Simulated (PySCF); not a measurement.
# Excited-state calculation of C$_{7}$H$_{5}$Cl

C$_{7}$H$_{5}$Cl, computed with TDDFT wB97X-D/6-31G*, vertical, gas phase, core orbitals frozen in the response (PySCF 2.14.0).

The geometry comes from this level: GFN2-xTB. It belongs to a series of runs on one base structure; here: wB97X-D/6-31G*; 1 states; guess sap.

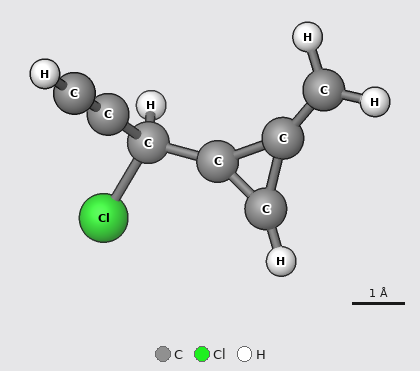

**Figure 1.** The structure as given in the input (ball-and-stick view, seen at a tilt).

**The input**
```
{"job": {"kind": "uv", "xc": "wB97X-D", "basis": "6-31G*", "nstates": 1, "ntriplets": 2, "tda": false, "scf": {"guess": "sap"}}, "charge": 0, "multiplicity": 1}
C      2.625185     0.144999     1.196243
C      1.859608    -0.388915     0.447093
C      0.951396    -0.996232    -0.500789
Cl     1.814744    -1.205759    -2.093499
C     -0.246660    -0.173064    -0.673489
C     -1.034267     0.566622    -1.442259
C     -1.423299     0.417650    -0.053412
C     -2.205334     0.628604     0.974670
H      3.292569     0.595204     1.868985
H      0.679911    -2.006045    -0.170252
H     -1.240005     0.974805    -2.401740
H     -1.985721     0.210844     1.941791
H     -3.092515     1.231775     0.888930
```

The first line tells a small driver script what to run in PySCF; the rest is the geometry in Å.

Run on 1 CPU thread, shared host.

Launched with:
```bash
OMP_NUM_THREADS=1 python <driver script> task.json out
```

**Log**
```
final grid: 117064 points
cycle   1  E = -625.3265719942  dE =  9.418e+01  |g| = 9.087e+00  |ddm| = 3.281e+01
cycle   2  E = -365.6405908478  dE =  2.597e+02  |g| = 1.738e+01  |ddm| = 4.477e+01
cycle   3  E = -697.0399473095  dE = -3.314e+02  |g| = 7.488e+00  |ddm| = 3.215e+01
cycle   4  E = -713.0649499719  dE = -1.603e+01  |g| = 3.906e+00  |ddm| = 2.437e+01
cycle   5  E = -700.6780371327  dE =  1.239e+01  |g| = 7.030e+00  |ddm| = 5.522e+01
cycle   6  E = -727.0693559977  dE = -2.639e+01  |g| = 2.319e+00  |ddm| = 4.717e+01
cycle   7  E = -728.0260303105  dE = -9.567e-01  |g| = 1.551e+00  |ddm| = 3.338e+00
cycle   8  E = -729.4238674121  dE = -1.398e+00  |g| = 8.246e-01  |ddm| = 7.491e+00
cycle   9  E = -729.5929582842  dE = -1.691e-01  |g| = 2.499e-01  |ddm| = 9.642e-01
cycle  10  E = -729.6077286716  dE = -1.477e-02  |g| = 1.483e-01  |ddm| = 3.054e-01
cycle  11  E = -729.6117080662  dE = -3.979e-03  |g| = 1.044e-01  |ddm| = 1.576e-01
cycle  12  E = -729.6150350776  dE = -3.327e-03  |g| = 4.175e-02  |ddm| = 1.288e-01
cycle  13  E = -729.6157177478  dE = -6.827e-04  |g| = 7.206e-03  |ddm| = 9.819e-02
cycle  14  E = -729.6157374235  dE = -1.968e-05  |g| = 4.098e-03  |ddm| = 1.658e-02
cycle  15  E = -729.6157420823  dE = -4.659e-06  |g| = 1.321e-03  |ddm| = 5.923e-03
cycle  16  E = -729.6157427001  dE = -6.178e-07  |g| = 5.244e-04  |ddm| = 3.203e-03
cycle  17  E = -729.6157427882  dE = -8.803e-08  |g| = 1.694e-04  |ddm| = 7.988e-04
cycle  18  E = -729.6157428015  dE = -1.340e-08  |g| = 5.028e-05  |ddm| = 3.721e-04
cycle  19  E = -729.6157428037  dE = -2.123e-09  |g| = 2.729e-05  |ddm| = 1.328e-04
cycle  20  E = -729.6157428041  dE = -3.915e-10  |g| = 1.844e-05  |ddm| = 6.181e-05
converged SCF energy = -729.6157428041

Static polarisability (au): isotropic 74.834, principal 44.932 82.134 97.435

Singlet excitations
state   eV       nm        f      main configurations
  1   4.7636    260.3   0.04186   H->L+1 0.67, H->L 0.30

Triplet excitations (Tamm-Dancoff, eV): 3.5848 4.9683
```

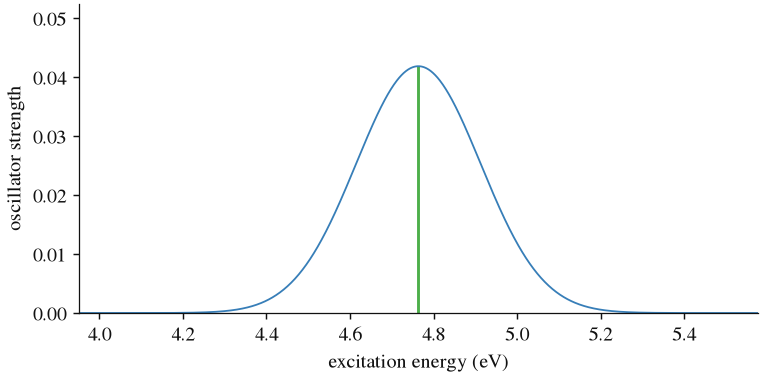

**Figure 2.** Computed excitations as sticks (degenerate states added up, dark ones marked on the axis), with a Gaussian envelope of 0.35 eV full width at half maximum, scaled to the tallest. Of the 1 states the lowest lies at 4.76 eV (f = 0.042); the strongest line is at 4.76 eV, or 260 nm (f = 0.042).

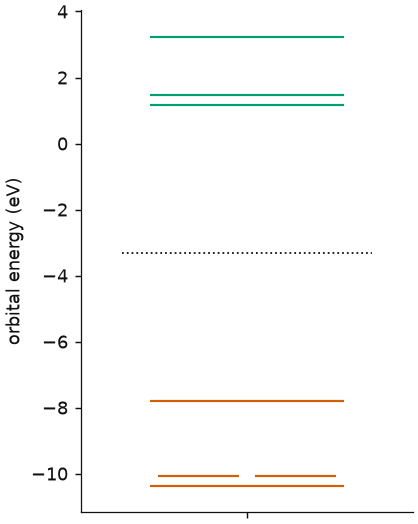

**Figure 3.** Orbital energies near the frontier; the dotted line parts filled from empty levels, and levels within 0.02 eV of each other stand side by side. Highest filled −7.81 eV, lowest empty 1.17 eV, 8.98 eV apart.

**Results in brief**

| quantity | value |
| --- | --- |
| outcome | converged |
| total energy | −729.615743 hartree |
| HOMO | −7.81 eV |
| LUMO | 1.17 eV |
| dipole moment | 0.45 D |
| mean polarisability | 74.83 a.u. |
| lowest singlet excitation | 4.76 eV |
| wall time | 21 s |
| peak memory | 0.61 GiB |

**Notes**

Settings chosen away from the usual ones: wB97X-D/6-31G*; 1 states; guess sap.

Hardware: one thread of Arm Neoverse V1. The machine was shared with other jobs.
